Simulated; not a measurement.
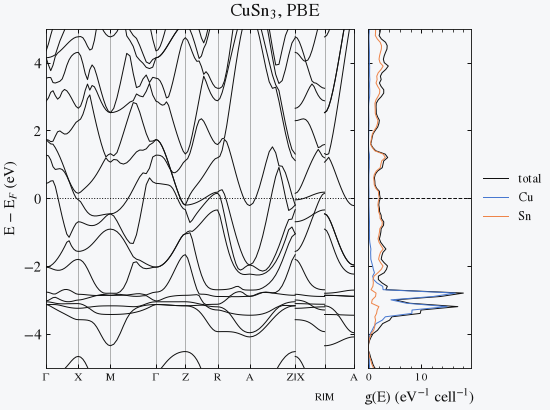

Band structure and density of states. Energies are counted from the Fermi level. The partial curves are projected on Löwdin-orthogonalised atomic shells.

The material is CuSn3, space group P-4m2, 4 atoms in the cell.

DFT PBE, scalar-relativistic, plane waves, PAW, no spin polarisation, 10×10×10 k mesh, 420 eV cutoff, Gaussian smearing of 0.1 eV.

Q: Metal, semiconductor or insulator?

A: A metal: 3 bands cross the Fermi level along this path.

Q: Where is the tallest peak in the window, and which states make it?

A: The tallest peak in the window is at −2.8 eV; by projected weight it is Cu (90 %).

The structure is an invented one, so it need not be a known or stable phase.

Timing: the PBE single point behind this (4 atoms in its input) needed 3.2 min on one thread of Intel Xeon Platinum 8259CL (Skylake/Cascade Lake), with a peak memory of 0.93 GiB. The host was shared, and the program was a development build.
